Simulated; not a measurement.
Geometry relaxation of B₉HN₉ (part 1 of 2)

The run: geometry relaxation of B₉HN₉ (slab, 19 atoms in the cell). Method and program: DFT PBE, scalar-relativistic, plane waves, PAW, spin-polarised.

It belongs to a series of runs on one base structure; here: end point B relaxed. Figures and captions count atoms from 1; the log counts them from 0 in places.

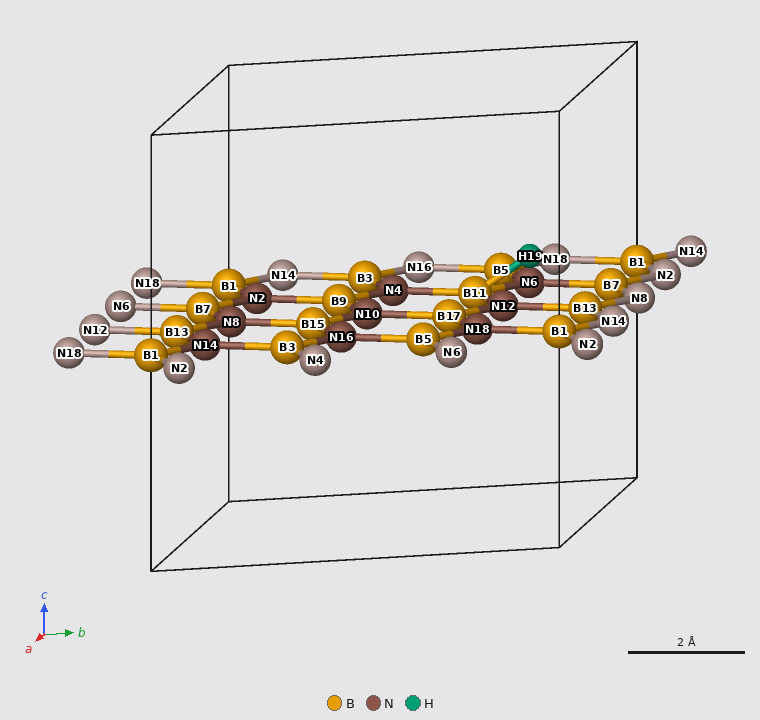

**Figure 1.** The starting structure (ball-and-stick view of the cell of the calculation, with the vacuum cut short, seen slightly off an axis; neighbours outside the cell are drawn fainter; atoms are numbered from 1 in the order of the input). An atom can appear more than once, as a periodic image.

**Summary**

| quantity | value |
| --- | --- |
| outcome | converged |
| electrons treated | 73 |
| free energy | −4895.4257 eV |
| Fermi energy | −2.134 eV |
| gap on the k-point mesh | 0.75 eV |
| net moment of the cell | 1.00 μB |
| integrated absolute moment | 1.08 μB |
| final volume | 589.25 Å³ |
| largest force (length of the vector) at the end | 0.002 eV/Å |
| hardware | 2 threads of Intel Xeon (Sapphire Rapids), 16 GiB of memory available, shared host |
| wall time | 58 s (CPU time 1.9 min) |
| peak memory | 0.99 GiB |

**Remarks**

Warnings of the run: the exchange-correlation potential is rough where the density is thin.

**Input**
```yaml
crystal:
  lattice:
    - [7.53, 0.0, 0.0]
    - [-3.765, 6.521171, 0.0]
    - [0.0, 0.0, 12.0]
  atoms:
    - { symbol: B, position: [0.0, 0.0, 0.08333333] }
    - { symbol: "N", position: [0.22222222, 0.11111112, 0.08333333] }
    - { symbol: B, position: [1.0e-08, 0.33333335, 0.08333333] }
    - { symbol: "N", position: [0.22222223, 0.44444446, 0.08333333] }
    - { symbol: B, position: [1.0e-08, 0.6666667, 0.08333333] }
    - { symbol: "N", position: [0.22222224, 0.77777781, 0.08333333] }
    - { symbol: B, position: [0.33333333, 0.0, 0.08333333] }
    - { symbol: "N", position: [0.55555556, 0.11111112, 0.08333333] }
    - { symbol: B, position: [0.33333334, 0.33333335, 0.08333333] }
    - { symbol: "N", position: [0.55555557, 0.44444446, 0.08333333] }
    - { symbol: B, position: [0.33333335, 0.6666667, 0.08333333] }
    - { symbol: "N", position: [0.55555557, 0.77777781, 0.08333333] }
    - { symbol: B, position: [0.66666667, 0.0, 0.08333333] }
    - { symbol: "N", position: [0.88888889, 0.11111112, 0.08333333] }
    - { symbol: B, position: [0.66666667, 0.33333335, 0.08333333] }
    - { symbol: "N", position: [0.8888889, 0.44444446, 0.08333333] }
    - { symbol: B, position: [0.66666668, 0.6666667, 0.08333333] }
    - { symbol: "N", position: [0.88888891, 0.77777781, 0.08333333] }
    - { symbol: H, position: [0.40740743, 0.81481485, 0.14], spin: 1.0 }
magnetization:
  spin_polarized: true
basis:
  ecutwfc: 420.0
kpoints:
  mp_grid: { grid: [2, 2, 1] }
hamiltonian:
  xc: pbe
scf:
  occupations: { method: gaussian, width: 0.02 }
  lower_state_search: "off"
relax:
  f_tol: 0.03
  max_steps: 60
  adjacent_minimum: "off"
output:
  write_density: true
  write_potential: true
  elf: true
  volumetric_format: npy
```

Run as:
```bash
dft run input.yaml --threads 2 --pin off --max-ram 5120MiB --backend cpu --events-out ev --progress --plain --runs-dir out
```

**What the program printed**
```
Engine: dft, x86_64-unknown-linux-gnu
Pseudopotentials: kind: paw
Pseudopotential: B, paw, valence charge 3, recommended cutoff 420 eV (normal), B.paw
Pseudopotential: N, paw, valence charge 5, recommended cutoff 420 eV (normal), N.paw
Pseudopotential: H, paw, valence charge 1, recommended cutoff 420 eV (normal), H.paw
Functional definition: PBE
  parameter kappa = 0.804
  parameter beta = 0.06672455060314922
  exchange = pbe_x(kappa = kappa, mu = beta*pi^2/3)
  correlation = pbe_c(beta = beta)
Crystal: 19 atoms, lattice volume = 589.253 Å³
Basis set: ecut = 420 eV, 11561 PW (Γ), exchange–correlation on 108×108×162 points (8 copies of the dense FFT grid, shifted against one another)
Bands: 56, of which v1, the nominal top of the filled ones, is band 37 counted from 1 (36 counted from 0)
Symmetry: 2 space group operations
Space group: Cm (ITA 8), of the structure as read, at distance tolerance 8.4e-5 Å
Magnetic group: BNS 8.32 (UNI 39), of the structure as read, at distance tolerance 8.4e-5 Å
k-points: 3 of 4
Non-local potential: B, projectors of the file, l = 0: 2, l = 1: 2, l = 2: 1
Non-local potential: N, projectors of the file, l = 0: 2, l = 1: 2, l = 2: 1
Non-local potential: H, projectors of the file, l = 0: 2, l = 1: 1
PAW form: soft (Blöchl's): semilocal exchange-correlation on the pseudo side does not see the compensation charge
PAW one-centre angular grid: B, 110 points (default); XC on 64 Gauss nodes
PAW one-centre angular grid: N, 110 points (default); XC on 64 Gauss nodes
PAW one-centre angular grid: H, 110 points (default); XC on 64 Gauss nodes
Initial density: superposition of atomic densities (neutral atoms: chi_scale 0, normalization atom)
Starting moments: Σ|m| = 1 μB on 1 of 19 sites
Initial wavefunctions: pseudopotential atomic-orbital guess
Functional: x = pbe(κ = 0.804, μ = 0.2195149727645171), c = pbe(β = 0.06672455060314922)
SCF iter   1: F=—  HF=-4908.651417 eV  |F-HF|=—  |Δ(HF+E_count)|=         —  Δρ=4.43e-2 (↑4.43e-2 ↓4.29e-2)  dr2=4.62e1  dr2_m=1.08e-1  M=1.000 μB ∫|m|=1.015 μB  β_m=0.30  ethr=3.10e-3  ⟨swp⟩=8.5  Hψ=1877  notcnv=0  defer=14
preconditioner: auto → Resta (q_TF=auto, 1.926 Å⁻¹)  ε∞=1.6  [insulator: Δε(μ)=1.117 eV  Ē_g=16.393 eV  σ=0.020 eV  W_gap=1.00  n_scr=66 (ndim 8)  ℏωp=12.7 eV  f_vac=0.635  D(μ)=0.00/eV (n_scr^D=0)  ε∞_Penn≈1.6  vacuum switching on, ρ_ref=1.9e-2 e/Å³]
spin=Collinear: Resta preconditioning applied to the charge; magnetization (m = ρ↑ − ρ↓) channel mixes plain (no charge-response kernel on spin).
SCF iter   2: F=—  HF=-4895.893144 eV  |F-HF|=—  |Δ(HF+E_count)|=    1.28e1  Δρ=2.04e-2 (↑2.04e-2 ↓2.03e-2)  dr2=9.58e0  dr2_m=6.86e-2  M=1.000 μB ∫|m|=1.019 μB  β_m=0.30  ethr=3.10e-3  ⟨swp⟩=4.2  Hψ=816  notcnv=0  defer=82
SCF iter   3: F=—  HF=-4892.852165 eV  |F-HF|=—  |Δ(HF+E_count)|=    3.04e0  Δρ=1.11e-2 (↑1.04e-2 ↓1.11e-2)  dr2=1.57e0  dr2_m=4.66e-2  M=1.000 μB ∫|m|=1.021 μB  β_m=0.30  ethr=3.10e-3  ⟨swp⟩=3.5  Hψ=677  notcnv=0  defer=83
SCF iter   4: F=—  HF=-4892.395969 eV  |F-HF|=—  |Δ(HF+E_count)|=   4.56e-1  Δρ=3.07e-3 (↑2.69e-3 ↓3.07e-3)  dr2=3.29e-2  dr2_m=2.86e-2  M=1.000 μB ∫|m|=1.025 μB  β_m=0.30  ethr=2.15e-3  ⟨swp⟩=5.0  Hψ=706  notcnv=0  defer=77
SCF iter   5: F=—  HF=-4892.425376 eV  |F-HF|=—  |Δ(HF+E_count)|=   2.94e-2  Δρ=2.22e-3 (↑2.01e-3 ↓2.22e-3)  dr2=1.45e-2  dr2_m=1.76e-2  M=1.000 μB ∫|m|=1.029 μB  β_m=0.30  ethr=4.51e-5  ⟨swp⟩=3.8  Hψ=554  notcnv=0  defer=82
SCF iter   6: F=—  HF=-4892.441641 eV  |F-HF|=—  |Δ(HF+E_count)|=   1.63e-2  Δρ=1.44e-3 (↑1.44e-3 ↓1.39e-3)  dr2=6.30e-4  dr2_m=1.06e-2  M=1.000 μB ∫|m|=1.032 μB  β_m=0.30  ethr=1.99e-5  ⟨swp⟩=3.3  Hψ=582  notcnv=0  defer=82
SCF iter   7: F=—  HF=-4892.449616 eV  |F-HF|=—  |Δ(HF+E_count)|=   7.98e-3  Δρ=1.11e-3 (↑1.11e-3 ↓1.07e-3)  dr2=1.08e-4  dr2_m=6.38e-3  M=1.000 μB ∫|m|=1.036 μB  β_m=0.30  ethr=8.63e-7  ⟨swp⟩=3.0  Hψ=517  notcnv=0  defer=82
SCF iter   8: F=—  HF=-4892.454179 eV  |F-HF|=—  |Δ(HF+E_count)|=   4.56e-3  Δρ=8.44e-4 (↑8.44e-4 ↓8.33e-4)  dr2=3.57e-5  dr2_m=3.78e-3  M=1.000 μB ∫|m|=1.039 μB  β_m=0.30  ethr=1.48e-7  ⟨swp⟩=3.0  Hψ=659  notcnv=0  defer=82
Mixer restart at iter 8: flushing history
spin-set hold released at iteration 8 (site moments contracting): the magnetisation degrees of freedom join the quasi-Newton model from the next iteration; the mixer history was flushed
SCF iter   9: F=—  HF=-4892.456870 eV  |F-HF|=—  |Δ(HF+E_count)|=   2.69e-3  Δρ=6.54e-4 (↑6.54e-4 ↓6.46e-4)  dr2=3.61e-5  dr2_m=2.27e-3  M=1.000 μB ∫|m|=1.041 μB  β_m=0.63  ethr=4.88e-8  ⟨swp⟩=3.0  Hψ=664  notcnv=0  defer=82
SCF iter  10: F=—  HF=-4892.460840 eV  |F-HF|=—  |Δ(HF+E_count)|=   3.97e-3  Δρ=6.10e-5 (↑6.10e-5 ↓5.19e-5)  dr2=3.05e-5  dr2_m=9.54e-6  M=1.000 μB ∫|m|=1.049 μB  β_m=0.63  ethr=4.88e-8  ⟨swp⟩=4.3  Hψ=909  notcnv=0  defer=82
iter 11 did not close the SCF: its close was put off for a magnetic moment that had not settled (scf_convergence_deferred on its scf_iter line)
SCF iter  11: F=-4892.460845 eV  HF=-4892.460847 eV  |F-HF|=1.86e-6  |Δ(HF+E_count)|=   6.48e-6  Δρ=3.43e-5 (↑3.43e-5 ↓2.53e-5)  dr2=7.92e-6  dr2_m=3.34e-6  M=1.000 μB ∫|m|=1.050 μB  β_m=0.66  ethr=3.08e-8  ⟨swp⟩=8.8  Hψ=2395  notcnv=0
iter 12 did not close the SCF: its close was put off for a magnetic moment that had not settled (scf_convergence_deferred on its scf_iter line)
SCF iter  12: F=-4892.460850 eV  HF=-4892.460850 eV  |F-HF|=4.67e-7  |Δ(HF+E_count)|=   2.83e-6  Δρ=1.60e-5 (↑1.60e-5 ↓1.03e-5)  dr2=8.04e-7  dr2_m=7.74e-7  M=1.000 μB ∫|m|=1.050 μB  β_m=0.83  ethr=1.08e-8  ⟨swp⟩=8.5  Hψ=2166  notcnv=0
SCF iter  13: F=-4892.460850 eV  HF=-4892.460851 eV  |F-HF|=4.97e-7  |Δ(HF+E_count)|=   1.25e-6  Δρ=6.86e-6 (↑4.03e-6 ↓6.86e-6)  dr2=6.59e-7  dr2_m=7.46e-8  M=1.000 μB ∫|m|=1.050 μB  ethr=1.10e-9  ⟨swp⟩=7.7  Hψ=2138  notcnv=0
SCF 1 converged in 13 iterations: F = -4892.460850 eV  dr2 = 6.59e-7
  greatest PAW one-centre occupation: 0.806 electrons in one spin orbital (limit 2), on the N atom at site 11 (counted from 0), in its partial waves of l = 0
relax step   1: F+E_penalty+E_count = -4892.46085043 eV  Δ(F+E_penalty+E_count) = +0.000e0 eV  max|allowed force component| = 5.198e0 eV/Å  Δτ_max = 0.0000 Å  (13 SCF iters, dr2 threshold 2.25e-5 eV, accepted)
Initial density: handed on by an earlier stage of this run
Starting moments: Σ|m| = 1 μB on 1 of 19 sites; this step starts from the density that it was given
Initial wavefunctions: those handed on with the density
iter 1 solved again at ethr=1.35e-4 eV; its pass at ethr=3.10e-3 eV (dr2=9.89e-2 eV) is discarded
SCF iter   1: F=—  HF=-4893.571641 eV  |F-HF|=—  |Δ(HF+E_count)|=         —  Δρ=3.68e-3 (↑2.56e-3 ↓3.68e-3)  dr2=9.81e-2  dr2_m=2.04e-2  M=1.000 μB ∫|m|=1.061 μB  β_m=0.30  ethr=1.35e-4  ⟨swp⟩=2.2  Hψ=1629  notcnv=0  defer=80
preconditioner: auto → Resta (q_TF=auto, 1.926 Å⁻¹)  ε∞=1.8  [insulator: Δε(μ)=1.006 eV  Ē_g=14.326 eV  σ=0.020 eV  W_gap=1.00  n_scr=66 (ndim 8)  ℏωp=13.1 eV  f_vac=0.677  D(μ)=0.00/eV (n_scr^D=0)  ε∞_Penn≈1.8  vacuum switching on, ρ_ref=1.5e-2 e/Å³]
spin=Collinear: Resta preconditioning applied to the charge; magnetization (m = ρ↑ − ρ↓) channel mixes plain (no charge-response kernel on spin).
SCF iter   2: F=—  HF=-4893.583065 eV  |F-HF|=—  |Δ(HF+E_count)|=   1.14e-2  Δρ=2.65e-3 (↑1.69e-3 ↓2.65e-3)  dr2=3.85e-2  dr2_m=1.15e-2  M=1.000 μB ∫|m|=1.055 μB  β_m=0.57  ethr=1.34e-4  ⟨swp⟩=2.0  Hψ=398  notcnv=0  defer=80
SCF iter   3: F=—  HF=-4893.610283 eV  |F-HF|=—  |Δ(HF+E_count)|=   2.72e-2  Δρ=5.48e-4 (↑5.19e-4 ↓5.48e-4)  dr2=2.23e-3  dr2_m=8.85e-4  M=1.000 μB ∫|m|=1.043 μB  β_m=0.57  ethr=5.28e-5  ⟨swp⟩=3.0  Hψ=538  notcnv=0  defer=82
[...]
relax step   2: F+E_penalty+E_count = -4893.61223514 eV  Δ(F+E_penalty+E_count) = -1.151e0 eV  max|allowed force component| = 4.017e0 eV/Å  Δτ_max = 0.1948 Å  (7 SCF iters, dr2 threshold 1.00e-4 eV, accepted)
preconditioner: auto → Resta (q_TF=auto, 1.926 Å⁻¹)  ε∞=1.8  [insulator: Δε(μ)=1.190 eV  Ē_g=14.228 eV  σ=0.020 eV  W_gap=1.00  n_scr=66 (ndim 8)  ℏωp=13.1 eV  f_vac=0.675  D(μ)=0.00/eV (n_scr^D=0)  ε∞_Penn≈1.8  vacuum switching on, ρ_ref=1.5e-2 e/Å³]
spin=Collinear: Resta preconditioning applied to the charge; magnetization (m = ρ↑ − ρ↓) channel mixes plain (no charge-response kernel on spin).
  greatest PAW one-centre occupation: 0.805 electrons in one spin orbital (limit 2), on the N atom at site 11 (counted from 0), in its partial waves of l = 0
relax step   3: F+E_penalty+E_count = -4894.45412244 eV  Δ(F+E_penalty+E_count) = -8.419e-1 eV  max|allowed force component| = 2.395e0 eV/Å  Δτ_max = 0.1920 Å  (7 SCF iters, dr2 threshold 1.00e-4 eV, accepted)
preconditioner: auto → Resta (q_TF=auto, 1.926 Å⁻¹)  ε∞=1.9  [insulator: Δε(μ)=1.284 eV  Ē_g=14.149 eV  σ=0.020 eV  W_gap=1.00  n_scr=66 (ndim 8)  ℏωp=13.1 eV  f_vac=0.674  D(μ)=0.00/eV (n_scr^D=0)  ε∞_Penn≈1.9  vacuum switching on, ρ_ref=1.5e-2 e/Å³]
spin=Collinear: Resta preconditioning applied to the charge; magnetization (m = ρ↑ − ρ↓) channel mixes plain (no charge-response kernel on spin).
  greatest PAW one-centre occupation: 0.803 electrons in one spin orbital (limit 2), on the N atom at site 11 (counted from 0), in its partial waves of l = 0
relax step   4: F+E_penalty+E_count = -4894.91412869 eV  Δ(F+E_penalty+E_count) = -4.600e-1 eV  max|allowed force component| = 1.119e0 eV/Å  Δτ_max = 0.1989 Å  (7 SCF iters, dr2 threshold 1.00e-4 eV, accepted)
preconditioner: auto → Resta (q_TF=auto, 1.926 Å⁻¹)  ε∞=1.9  [insulator: Δε(μ)=1.098 eV  Ē_g=14.142 eV  σ=0.020 eV  W_gap=1.00  n_scr=66 (ndim 8)  ℏωp=13.1 eV  f_vac=0.673  D(μ)=0.00/eV (n_scr^D=0)  ε∞_Penn≈1.9  vacuum switching on, ρ_ref=1.5e-2 e/Å³]
spin=Collinear: Resta preconditioning applied to the charge; magnetization (m = ρ↑ − ρ↓) channel mixes plain (no charge-response kernel on spin).
relax step   5: F+E_penalty+E_count = -4895.14131726 eV  Δ(F+E_penalty+E_count) = -2.272e-1 eV  max|allowed force component| = 8.863e-1 eV/Å  Δτ_max = 0.2000 Å  (7 SCF iters, dr2 threshold 1.00e-4 eV, accepted)
preconditioner: auto → Resta (q_TF=auto, 1.926 Å⁻¹)  ε∞=1.9  [insulator: Δε(μ)=1.014 eV  Ē_g=14.105 eV  σ=0.020 eV  W_gap=1.00  n_scr=66 (ndim 8)  ℏωp=13.1 eV  f_vac=0.673  D(μ)=0.00/eV (n_scr^D=0)  ε∞_Penn≈1.9  vacuum switching on, ρ_ref=1.4e-2 e/Å³]
spin=Collinear: Resta preconditioning applied to the charge; magnetization (m = ρ↑ − ρ↓) channel mixes plain (no charge-response kernel on spin).
  greatest PAW one-centre occupation: 0.802 electrons in one spin orbital (limit 2), on the N atom at site 11 (counted from 0), in its partial waves of l = 0
relax step   6: F+E_penalty+E_count = -4895.30952272 eV  Δ(F+E_penalty+E_count) = -1.682e-1 eV  max|allowed force component| = 4.328e-1 eV/Å  Δτ_max = 0.1949 Å  (7 SCF iters, dr2 threshold 1.00e-4 eV, accepted)
preconditioner: auto → Resta (q_TF=auto, 1.926 Å⁻¹)  ε∞=1.9  [insulator: Δε(μ)=0.905 eV  Ē_g=14.100 eV  σ=0.020 eV  W_gap=1.00  n_scr=66 (ndim 8)  ℏωp=13.1 eV  f_vac=0.672  D(μ)=0.00/eV (n_scr^D=0)  ε∞_Penn≈1.9  vacuum switching on, ρ_ref=1.4e-2 e/Å³]
spin=Collinear: Resta preconditioning applied to the charge; magnetization (m = ρ↑ − ρ↓) channel mixes plain (no charge-response kernel on spin).
  greatest PAW one-centre occupation: 0.801 electrons in one spin orbital (limit 2), on the N atom at site 11 (counted from 0), in its partial waves of l = 0
relax step   7: F+E_penalty+E_count = -4895.39755531 eV  Δ(F+E_penalty+E_count) = -8.803e-2 eV  max|allowed force component| = 2.272e-1 eV/Å  Δτ_max = 0.2000 Å  (8 SCF iters, dr2 threshold 4.46e-5 eV, accepted)
preconditioner: auto → Resta (q_TF=auto, 1.926 Å⁻¹)  ε∞=1.9  [insulator: Δε(μ)=0.849 eV  Ē_g=14.085 eV  σ=0.020 eV  W_gap=1.00  n_scr=66 (ndim 8)  ℏωp=13.1 eV  f_vac=0.672  D(μ)=0.00/eV (n_scr^D=0)  ε∞_Penn≈1.9  vacuum switching on, ρ_ref=1.4e-2 e/Å³]
spin=Collinear: Resta preconditioning applied to the charge; magnetization (m = ρ↑ − ρ↓) channel mixes plain (no charge-response kernel on spin).
relax step   8: F+E_penalty+E_count = -4895.42531600 eV  Δ(F+E_penalty+E_count) = -2.776e-2 eV  max|allowed force component| = 3.265e-2 eV/Å  Δτ_max = 0.1800 Å  (8 SCF iters, dr2 threshold 1.23e-5 eV, accepted)
preconditioner: auto → Resta (q_TF=auto, 1.926 Å⁻¹)  ε∞=1.9  [insulator: Δε(μ)=0.756 eV  Ē_g=14.084 eV  σ=0.020 eV  W_gap=1.00  n_scr=66 (ndim 8)  ℏωp=13.1 eV  f_vac=0.672  D(μ)=0.00/eV (n_scr^D=0)  ε∞_Penn≈1.9  vacuum switching on, ρ_ref=1.4e-2 e/Å³]
spin=Collinear: Resta preconditioning applied to the charge; magnetization (m = ρ↑ − ρ↓) channel mixes plain (no charge-response kernel on spin).
  greatest PAW one-centre occupation: 0.801 electrons in one spin orbital (limit 2), on the N atom at site 3 (counted from 0), in its partial waves of l = 0
relax step   9: F+E_penalty+E_count = -4895.42561391 eV  Δ(F+E_penalty+E_count) = -2.979e-4 eV  max|allowed force component| = 3.714e-2 eV/Å  Δτ_max = 0.0186 Å  (8 SCF iters, accepted)
preconditioner: auto → Resta (q_TF=auto, 1.926 Å⁻¹)  ε∞=1.9  [insulator: Δε(μ)=0.753 eV  Ē_g=14.082 eV  σ=0.020 eV  W_gap=1.00  n_scr=66 (ndim 8)  ℏωp=13.1 eV  f_vac=0.672  D(μ)=0.00/eV (n_scr^D=0)  ε∞_Penn≈1.9  vacuum switching on, ρ_ref=1.4e-2 e/Å³]
spin=Collinear: Resta preconditioning applied to the charge; magnetization (m = ρ↑ − ρ↓) channel mixes plain (no charge-response kernel on spin).
relax step  10: F+E_penalty+E_count = -4895.42567080 eV  Δ(F+E_penalty+E_count) = -5.689e-5 eV  max|allowed force component| = 1.915e-3 eV/Å  Δτ_max = 0.0010 Å  (6 SCF iters, accepted)
```

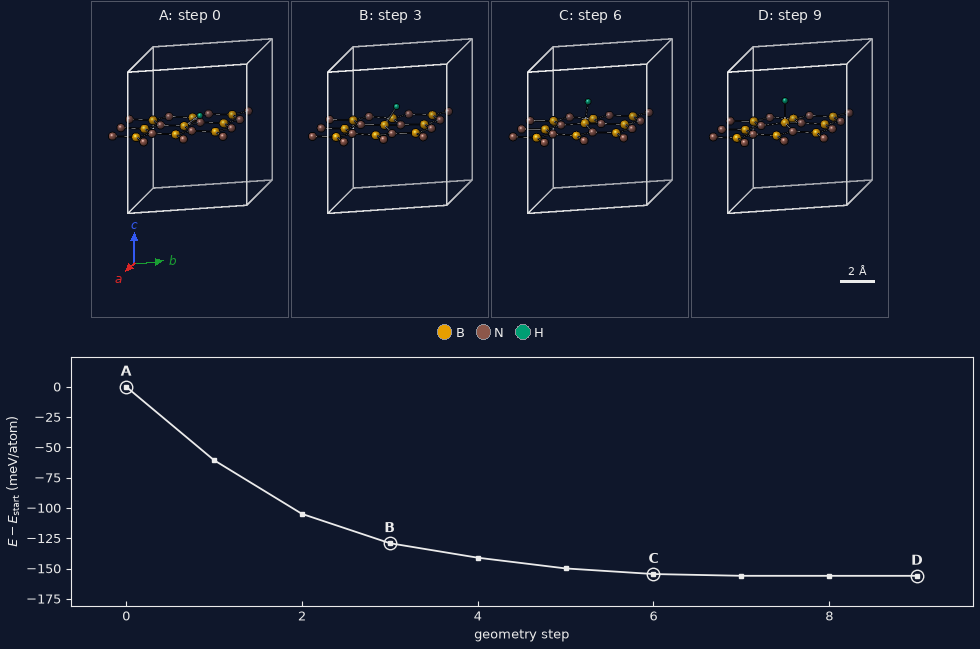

**Figure 2.** Frames of the relaxation (ball-and-stick view of the cell of the calculation, with the vacuum cut short (origin shifted), seen slightly off an axis) above the curves, on which the letters mark them (the first geometry is step 0 here and step 1 in the log).

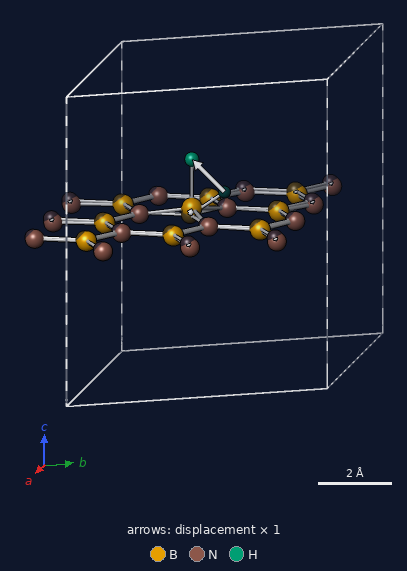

**Figure 3.** Start (faint) and end (solid) with the displacements as white arrows, at true length (ball-and-stick view of the cell of the calculation, with the vacuum cut short (origin shifted), seen slightly off an axis). The atom that moves furthest is H19 (1.27 Å). Largest moves by element: H 1.27 Å, B 0.20 Å, N 0.12 Å. The lattice vectors keep their values. Distances before and after: B11–H19 1.181 → 1.364 Å, B11–N12 1.449 → 1.485 Å, B3–N4 1.449 → 1.442 Å. Among the angles that change: N4–B11–H19 144.9° → 99.0°, N6–B11–H19 65.9° → 99.0°, N4–B11–N6 120.0° → 117.6°. Over 9 geometry steps the energy falls by 156 meV per atom. The largest force component goes from 5.2 to 0.0019 eV/Å. (Atoms are counted from 1 in the order of the input.)
